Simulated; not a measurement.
# Electron scattering at the Σ11 (113) boundary in fcc Al with Ag (substitutional)

Wanted: what the Σ11 (113) boundary in fcc Al with Ag (substitutional) costs an interconnect.

Main program and level: unnamed code; plane-wave DFT, PBE, PAW files; relaxation of a bicrystal slab with its lowest layers held; PAW set soft_1, in the first sound run; inputs show where later runs differ.

### 1. Set-up

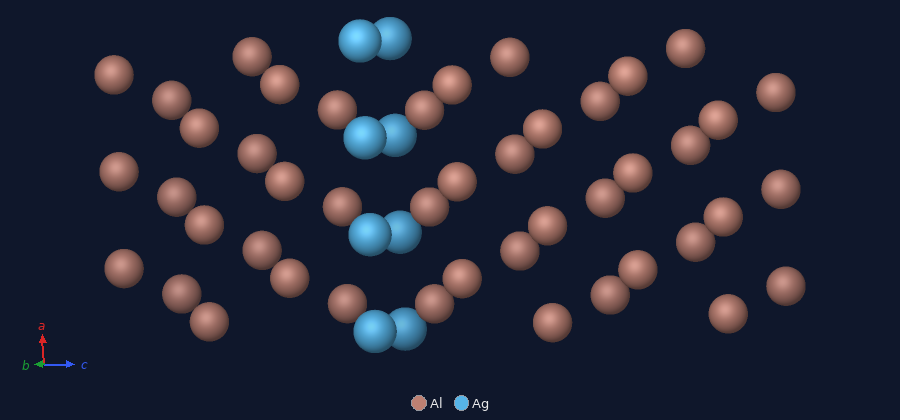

Start, viewed from the side, with the c axis across the page; aluminium pink, silver blue. 3×1×1 cells are drawn. Some periodic images of atoms are drawn too.

The cell holds 16 atoms: 15 Al and 1 Ag. Its edges and angles: a = 2.862 Å, b = 4.958 Å, c = 29.358 Å, α = 90.0°, β = 90.0°, γ = 73.2°. It derives from Al. built on the (1 1 3) plane; 1 overlapping atoms removed and the grains opened by 0.05 Å. Vacuum lies along c.

### 2. Relaxing the bicrystal

The boundary is built by mirroring the lower grain in the boundary plane and removing any atoms that overlap; then the Ag is put in at the boundary. A thin bicrystal slab is relaxed first, with the lowest layers held and the upper grain free to shift and open.

input.yaml

```yaml
crystal:
  lattice:
    - [2.862347037, 0.0, 0.0]
    - [1.4311735185, 4.7466655708, 0.0]
    - [0.0, 0.0, 29.3576331625]
  atoms:
    - { symbol: Al, position: [0.6363636364, 0.7272727272, 0.1703134572] }
    - { symbol: Al, position: [0.3636363637, 0.2727272727, 0.2118872745] }
    - { symbol: Al, position: [0.0909090909, 0.8181818181, 0.2534610918] }
    - { symbol: Al, position: [0.8181818182, 0.3636363636, 0.2950349091] }
    - { symbol: Al, position: [0.5454545455, 0.9090909091, 0.3366087264] }
    - { symbol: Al, position: [0.2727272727, 0.4545454545, 0.3781825437] }
    - { symbol: Ag, position: [0.0, 0.0, 0.419756361] }
    - { symbol: Al, position: [0.2727272727, 0.4545454545, 0.4630333129] }
    - { symbol: Al, position: [0.5454545455, 0.9090909091, 0.5046071302] }
    - { symbol: Al, position: [0.8181818182, 0.3636363636, 0.5461809475] }
    - { symbol: Al, position: [0.0909090909, 0.8181818181, 0.5877547648] }
    - { symbol: Al, position: [0.3636363637, 0.2727272727, 0.6293285821] }
    - { symbol: Al, position: [0.6363636364, 0.7272727272, 0.6709023994] }
    - { symbol: Al, position: [0.9090909091, 0.1818181817, 0.7124762167] }
    - { symbol: Al, position: [0.1818181819, 0.6363636363, 0.754050034] }
    - { symbol: Al, position: [0.4545454546, 0.0909090908, 0.7956238513] }
kpoints:
  mp_grid: { grid: [9, 9, 1] }
hamiltonian:
  xc: pbe
  pseudopotentials: { kind: paw, paw: { folder: soft_1 } }
scf:
  occupations: { method: fermi_dirac, width: 0.1 }
relax:
  f_tol: 0.03
  max_steps: 80
  constraints: [{ sites: [0, 1, 2] }]
```

Launch:

```console
$ dft run input.yaml --threads 4 --pin off --max-ram 15360MiB --backend cpu --events-out ev --progress --plain --runs-dir out
```

Numbers of over 12 decimals in the logs are rounded to 6 here.

Output:

```text
Engine: dft, aarch64-unknown-linux-gnu
Pseudopotentials: kind: paw
Pseudopotential: Al, paw, valence charge 3, recommended cutoff 420 eV (normal), soft_1/Al.paw
Pseudopotential: Ag, paw, valence charge 19, recommended cutoff 420 eV (normal), soft_1/Ag.paw
Functional definition: PBE
  parameter kappa = 0.804
  parameter beta = 0.066725
  exchange = pbe_x(kappa = kappa, mu = beta*pi^2/3)
  correlation = pbe_c(beta = beta)
Crystal: 16 atoms, lattice volume = 398.871 Å³
Basis set: ecut = 420 eV, 7845 PW (Γ), exchange–correlation on 40×72×400 points (8 copies of the dense FFT grid, shifted against one another)
Bands: 48, of which v1, the nominal top of the filled ones, is band 32 counted from 1 (31 counted from 0)
Symmetry: 2 space group operations
Space group: Cm (ITA 8), of the structure as read, at distance tolerance 7.4e-5 Å
k-points: 25 of 81 (time reversal used)
Non-local potential: Al, projectors of the file, l = 0: 2, l = 1: 2, l = 2: 1
Non-local potential: Ag, projectors of the file, l = 0: 3, l = 1: 2, l = 2: 2, l = 3: 1
PAW form: soft (Blöchl's): semilocal exchange-correlation on the pseudo side does not see the compensation charge
PAW one-centre angular grid: Al, 110 points (default); XC on 64 Gauss nodes
PAW one-centre angular grid: Ag, 590 points (default); XC on 64 Gauss nodes
Initial density: superposition of atomic densities (neutral atoms: chi_scale 0, normalization atom)
Initial wavefunctions: pseudopotential atomic-orbital guess
Functional: x = pbe(κ = 0.804, μ = 0.219515), c = pbe(β = 0.066725)
SCF iter   1: F=—  HF=-15654.242950 eV  |F-HF|=—  |Δ(HF+E_count)|=         —  Δρ=4.23e-2  dr2=2.76e1  ethr=3.10e-3  ⟨swp⟩=9.9  Hψ=6735  notcnv=0  defer=10
preconditioner: auto → LDOS  [metal: Δε(μ)=0.013 eV  Ē_g=6.530 eV  σ=0.100 eV  W_gap=0.03  n_scr=48 (ndim 8)  ℏωp=13.9 eV  f_vac=0.241  D(μ)=7.04/eV (n_scr^D=38)  β→1.0]
SCF iter   2: F=—  HF=-15651.604522 eV  |F-HF|=—  |Δ(HF+E_count)|=    2.64e0  Δρ=1.64e-2  dr2=4.52e0  ethr=3.10e-3  ⟨swp⟩=5.6  Hψ=3431  notcnv=0  defer=58
SCF iter   3: F=—  HF=-15651.326338 eV  |F-HF|=—  |Δ(HF+E_count)|=   2.78e-1  Δρ=8.13e-3  dr2=2.70e-1  ethr=3.10e-3  ⟨swp⟩=3.9  Hψ=2687  notcnv=0  defer=50
SCF iter   4: F=—  HF=-15651.262299 eV  |F-HF|=—  |Δ(HF+E_count)|=   6.40e-2  Δρ=1.36e-3  dr2=1.19e-2  ethr=4.22e-4  ⟨swp⟩=2.2  Hψ=2342  notcnv=0  defer=50
SCF iter   5: F=—  HF=-15651.259821 eV  |F-HF|=—  |Δ(HF+E_count)|=   2.48e-3  Δρ=2.23e-4  dr2=4.32e-4  ethr=1.86e-5  ⟨swp⟩=2.7  Hψ=2527  notcnv=0  defer=49
SCF iter   6: F=—  HF=-15651.259844 eV  |F-HF|=—  |Δ(HF+E_count)|=   2.30e-5  Δρ=6.26e-5  dr2=2.70e-5  ethr=6.76e-7  ⟨swp⟩=2.5  Hψ=1869  notcnv=0  defer=49
SCF iter   7: F=-15651.259847 eV  HF=-15651.259848 eV  |F-HF|=4.88e-7  |Δ(HF+E_count)|=   3.81e-6  Δρ=1.15e-5  dr2=1.10e-6  ethr=3.52e-8  ⟨swp⟩=5.0  Hψ=3982  notcnv=0
SCF 1 converged in 7 iterations: F = -15651.259847 eV  dr2 = 1.10e-6
  greatest PAW one-centre occupation: 1.002 electrons in one spin orbital (limit 2), on the Ag atom at site 6 (counted from 0), in its partial waves of l = 0
relax step   1: F+E_penalty+E_count = -15651.25984707 eV  Δ(F+E_penalty+E_count) = +0.000e0 eV  max|allowed force component| = 1.193e0 eV/Å  Δτ_max = 0.0000 Å  (7 SCF iters, dr2 threshold 2.25e-5 eV, accepted)
Initial density: handed on by an earlier stage of this run
Initial wavefunctions: those handed on with the density
iter 1 solved again at ethr=2.90e-4 eV; its pass at ethr=3.10e-3 eV (dr2=1.86e-1 eV) is discarded
SCF iter   1: F=—  HF=-15651.412073 eV  |F-HF|=—  |Δ(HF+E_count)|=         —  Δρ=2.70e-3  dr2=1.72e-1  ethr=2.90e-4  ⟨swp⟩=1.7  Hψ=4441  notcnv=0  defer=52
preconditioner: auto → LDOS  [metal: Δε(μ)=0.008 eV  Ē_g=6.775 eV  σ=0.100 eV  W_gap=0.02  n_scr=48 (ndim 8)  ℏωp=13.9 eV  f_vac=0.253  D(μ)=6.29/eV (n_scr^D=32)  β→1.0]
SCF iter   2: F=—  HF=-15651.398571 eV  |F-HF|=—  |Δ(HF+E_count)|=   1.35e-2  Δρ=1.85e-3  dr2=2.67e-2  ethr=2.69e-4  ⟨swp⟩=2.1  Hψ=1817  notcnv=0  defer=52
SCF iter   3: F=—  HF=-15651.392649 eV  |F-HF|=—  |Δ(HF+E_count)|=   5.92e-3  Δρ=6.32e-4  dr2=2.35e-3  ethr=4.17e-5  ⟨swp⟩=2.1  Hψ=2031  notcnv=0  defer=52
SCF iter   4: F=—  HF=-15651.391987 eV  |F-HF|=—  |Δ(HF+E_count)|=   6.62e-4  Δρ=1.06e-4  dr2=7.40e-5  ethr=3.68e-6  ⟨swp⟩=2.6  Hψ=2077  notcnv=0  defer=52
SCF iter   5: F=-15651.391976 eV  HF=-15651.391976 eV  |F-HF|=1.53e-7  |Δ(HF+E_count)|=   1.07e-5  Δρ=2.86e-5  dr2=3.96e-6  ethr=1.16e-7  ⟨swp⟩=4.3  Hψ=3652  notcnv=0
SCF 2 converged in 5 iterations: F = -15651.391976 eV  dr2 = 3.96e-6
relax step   2: F+E_penalty+E_count = -15651.39197625 eV  Δ(F+E_penalty+E_count) = -1.321e-1 eV  max|allowed force component| = 2.594e-1 eV/Å  Δτ_max = 0.1053 Å  (5 SCF iters, dr2 threshold 8.89e-5 eV, accepted)
SCF iter   1: F=—  HF=-15651.412941 eV  |F-HF|=—  |Δ(HF+E_count)|=         —  Δρ=1.81e-3  dr2=1.10e-1  ethr=2.17e-3  ⟨swp⟩=4.0  Hψ=2928  notcnv=0  defer=48
preconditioner: auto → LDOS  [metal: Δε(μ)=0.005 eV  Ē_g=6.756 eV  σ=0.100 eV  W_gap=0.01  n_scr=48 (ndim 8)  ℏωp=13.9 eV  f_vac=0.250  D(μ)=6.32/eV (n_scr^D=32)  β→1.0]
SCF iter   2: F=—  HF=-15651.407470 eV  |F-HF|=—  |Δ(HF+E_count)|=   5.47e-3  Δρ=8.04e-4  dr2=1.87e-2  ethr=1.72e-4  ⟨swp⟩=2.3  Hψ=1801  notcnv=0  defer=51
SCF iter   3: F=—  HF=-15651.406261 eV  |F-HF|=—  |Δ(HF+E_count)|=   1.21e-3  Δρ=3.06e-4  dr2=6.74e-4  ethr=2.93e-5  ⟨swp⟩=2.1  Hψ=1555  notcnv=0  defer=51
SCF iter   4: F=—  HF=-15651.406142 eV  |F-HF|=—  |Δ(HF+E_count)|=   1.19e-4  Δρ=1.29e-4  dr2=9.14e-5  ethr=1.05e-6  ⟨swp⟩=2.4  Hψ=1915  notcnv=0  defer=51
SCF iter   5: F=-15651.406121 eV  HF=-15651.406122 eV  |F-HF|=1.53e-6  |Δ(HF+E_count)|=   1.95e-5  Δρ=1.98e-5  dr2=2.58e-6  ethr=6.57e-9  ⟨swp⟩=4.1  Hψ=5242  notcnv=0
SCF 3 converged in 5 iterations: F = -15651.406121 eV  dr2 = 2.58e-6
relax step   3: F+E_penalty+E_count = -15651.40612095 eV  Δ(F+E_penalty+E_count) = -1.414e-2 eV  max|allowed force component| = 3.177e-2 eV/Å  Δτ_max = 0.0925 Å  (5 SCF iters, dr2 threshold 4.20e-6 eV, accepted)
[...]
relax step   4: F+E_penalty+E_count = -15651.40726902 eV  Δ(F+E_penalty+E_count) = -1.148e-3 eV  max|allowed force component| = 1.296e-2 eV/Å  Δτ_max = 0.0266 Å  (6 SCF iters, accepted)
SCF iter   1: F=—  HF=-15651.409752 eV  |F-HF|=—  |Δ(HF+E_count)|=         —  Δρ=1.07e-3  dr2=2.14e-2  ethr=6.57e-4  ⟨swp⟩=3.4  Hψ=2842  notcnv=0  defer=51
preconditioner: auto → LDOS  [metal: Δε(μ)=0.013 eV  Ē_g=6.745 eV  σ=0.100 eV  W_gap=0.03  n_scr=48 (ndim 8)  ℏωp=13.9 eV  f_vac=0.249  D(μ)=6.32/eV (n_scr^D=32)  β→1.0]
SCF iter   2: F=—  HF=-15651.408670 eV  |F-HF|=—  |Δ(HF+E_count)|=   1.08e-3  Δρ=6.26e-4  dr2=4.74e-3  ethr=3.35e-5  ⟨swp⟩=2.0  Hψ=1854  notcnv=0  defer=51
SCF iter   3: F=—  HF=-15651.407953 eV  |F-HF|=—  |Δ(HF+E_count)|=   7.17e-4  Δρ=2.29e-4  dr2=4.12e-4  ethr=7.40e-6  ⟨swp⟩=2.2  Hψ=1804  notcnv=0  defer=51
SCF iter   4: F=—  HF=-15651.407851 eV  |F-HF|=—  |Δ(HF+E_count)|=   1.02e-4  Δρ=1.72e-5  dr2=5.29e-6  ethr=6.44e-7  ⟨swp⟩=2.4  Hψ=1944  notcnv=0  defer=51
SCF iter   5: F=—  HF=-15651.407828 eV  |F-HF|=—  |Δ(HF+E_count)|=   2.29e-5  Δρ=7.02e-6  dr2=2.86e-7  ethr=8.26e-9  ⟨swp⟩=2.7  Hψ=2209  notcnv=0  defer=51
SCF iter   6: F=-15651.407828 eV  HF=-15651.407828 eV  |F-HF|=1.84e-8  |Δ(HF+E_count)|=   3.99e-9  Δρ=2.41e-6  dr2=2.43e-8  ethr=1.56e-10  ⟨swp⟩=5.0  Hψ=4124  notcnv=0
SCF 5 converged in 6 iterations: F = -15651.407828 eV  dr2 = 2.43e-8
relax step   5: F+E_penalty+E_count = -15651.40782769 eV  Δ(F+E_penalty+E_count) = -5.587e-4 eV  max|allowed force component| = 3.272e-3 eV/Å  Δτ_max = 0.0346 Å  (6 SCF iters, accepted)
SCF converged after 6 iterations
Free energy (F): -15651.407828 eV
Harris-Foulkes:  -15651.407828 eV  (|F-HF|=1.84e-8)
Internal energy: -15651.194977 eV  (E = F + TS)
E sigma→0 (E₀):  -15651.301402 eV
Entropy (-TS):   -0.212851 eV (-13.303 meV/atom)
Fermi energy:    4.327576 eV
--- Per-component energies (eV) ---
  E_band       = -493.602188
  E_kinetic    = 794.240355
  E_local      = -28546.622002  (includes V_loc(G=0)·N_el)
  E_nonlocal   = 181.750781
  E_hartree    = 14129.286784
  E_xc         = -718.733293
  E_vxc        = -631.308232  (∫ρ·V_xc dr)
  E_paw        = -10994.900800  (= ΣΔE_a)
  E_vpaw       = -550.231143  (= ΣTr[D̂ρ^β])
  E_aug_tail   = 0.000345  (compensation charges beyond the density's cutoff)
  E_ewald      = 9503.782854
  E_smearing   = -0.212851  (= −TS)
  E_closure    = 0.000000  (closes the sum)
  Σ components = -15651.407828   (vs F -15651.407828, Δ=0.00e0)
--- Forces (eV/Å), atoms counted from 1 ---
  atom   1  Al     0.00000000    -0.00093118     0.13808505
  atom   2  Al    -0.00000000     0.05466177    -0.27720973
  atom   3  Al     0.00000000    -0.06848089     0.14051845
  atom   4  Al    -0.00000000     0.00114465     0.00091682
  atom   5  Al    -0.00000000     0.00155753    -0.00092348
  atom   6  Al    -0.00000000     0.00184974     0.00207866
  atom   7  Ag    -0.00000000    -0.00209078    -0.00120637
  atom   8  Al    -0.00000000     0.00003587    -0.00054064
  atom   9  Al    -0.00000000     0.00274550     0.00171702
  atom  10  Al    -0.00000000     0.00327154    -0.00165645
  atom  11  Al     0.00000000     0.00086442    -0.00101803
  atom  12  Al    -0.00000000     0.00151825    -0.00045715
  atom  13  Al     0.00000000     0.00018135     0.00010108
  atom  14  Al     0.00000000     0.00199027     0.00110296
  atom  15  Al     0.00000000     0.00159374    -0.00097320
  atom  16  Al    -0.00000000     0.00010149    -0.00045060
  max |Σ_I F_I| component: 8.44e-5 eV/Å
--- Relaxed structure (5 steps of the walk, 5 accepted, 0 SCFs on fresh bases) ---
  F+E_penalty+E_count = -15651.40782769 eV   max|allowed force component| = 3.272e-3 eV/Å
  atoms:
    - { symbol: Al, position: [0.6363636364, 0.7272727272, 0.170313] }
    - { symbol: Al, position: [0.363636, 0.2727272727, 0.211887] }
    - { symbol: Al, position: [0.09090909095, 0.8181818181, 0.253461] }
    - { symbol: Al, position: [0.820787, 0.358425, 0.295048] }
    - { symbol: Al, position: [0.547921, 0.904157, 0.338434] }
    - { symbol: Al, position: [0.275187, 0.449627, 0.376346] }
    - { symbol: Ag, position: [-0.00167035, 0.0033407, 0.424897] }
    - { symbol: Al, position: [0.267915, 0.464170, 0.469420] }
    - { symbol: Al, position: [0.541806, 0.916388, 0.509345] }
    - { symbol: Al, position: [0.815065, 0.369870, 0.550389] }
    - { symbol: Al, position: [0.089711, 0.820578, 0.592988] }
    - { symbol: Al, position: [0.363419, 0.273162, 0.632457] }
    - { symbol: Al, position: [0.637741, 0.724519, 0.675489] }
    - { symbol: Al, position: [0.907390, 0.185221, 0.714105] }
    - { symbol: Al, position: [0.176682, 0.646635, 0.760422] }
    - { symbol: Al, position: [0.446321, 0.107359, 0.796704] }
```

Run time: 33 s. Hardware: 4 threads of Arm Neoverse V2, shared host; peak memory 0.98 GiB; 2.1 min of CPU time.

Step by step:

```csv
step,energy less that of the first step (eV),largest force component (eV/Å)
1,0.0000,1.1926
2,-0.1321,0.2594
3,-0.1463,0.0318
4,-0.1474,0.0130
5,-0.1480,0.0033
```

The run keeps the 2 symmetry operations that it works with, so distortions that break them were not tested.

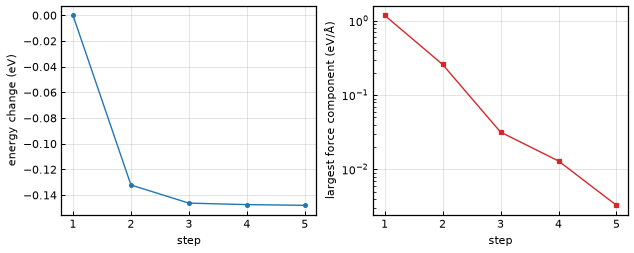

Energy and largest force along the relaxation.

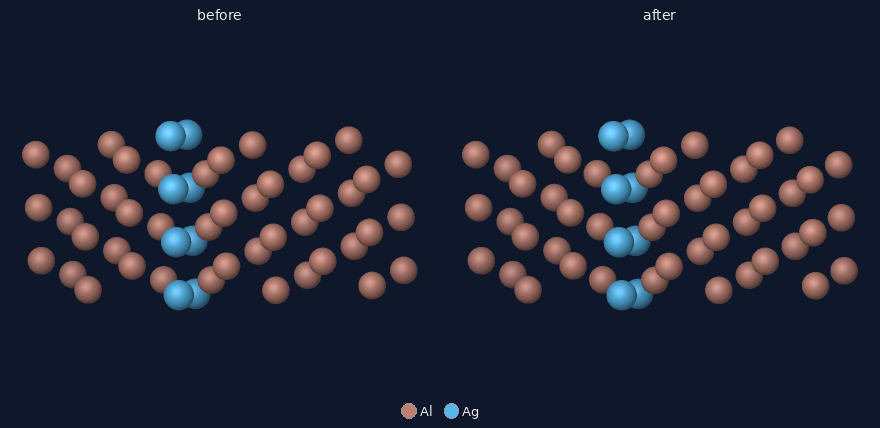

Before and after, at one scale.

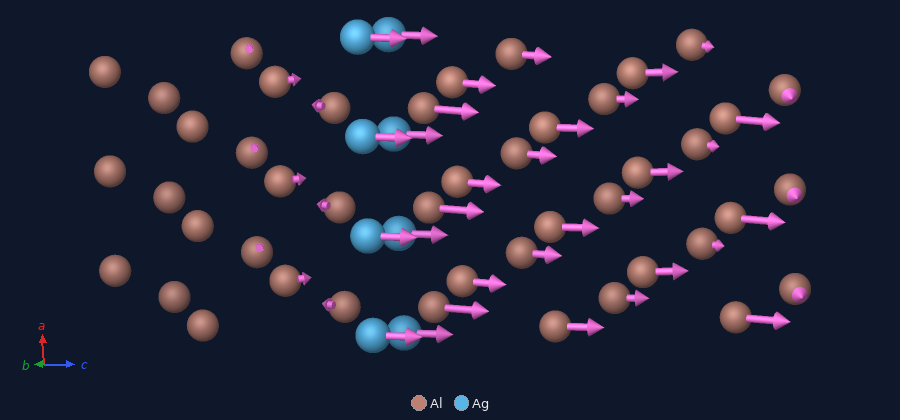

Displacements in the relaxation, exaggerated; the longest in the cell stands for 0.19 Å. 3×1×1 cells are drawn. Some periodic images of atoms are drawn too.

The atoms that moved most (Å):

| atom | dx | dy | dz | length |
| --- | --- | --- | --- | --- |
| Al15 | 0.000 | 0.049 | 0.187 | 0.193 |
| Al8 | 0.000 | 0.046 | 0.187 | 0.193 |
| Al11 | 0.000 | 0.011 | 0.154 | 0.154 |
| Ag7 | 0.000 | 0.016 | 0.151 | 0.152 |
| Al9 | 0.000 | 0.035 | 0.139 | 0.143 |
| Al13 | 0.000 | -0.013 | 0.135 | 0.135 |
| Al10 | 0.000 | 0.030 | 0.124 | 0.127 |
| Al12 | 0.000 | 0.002 | 0.092 | 0.092 |

This step gave:

```yaml
free_energy: -15651.4078 eV
energy_at_zero_smearing: -15651.3014 eV
fermi_energy: 4.328 eV
```

The largest force component on a free atom ends at 0.0033 eV/Å, under the tolerance of 0.03, after 5 steps.

(Part 1 of 2 ends here.)

[Logs are printed without paths, hosts, clocks, repeated set-up lines and the standing remarks that a program may print on its own settings, such as how far it seeks lower states.]

[Hosts, paths, dates, database ids (printed as entryN), source tags and the programs' standing remarks are cut or masked in the printed files.]
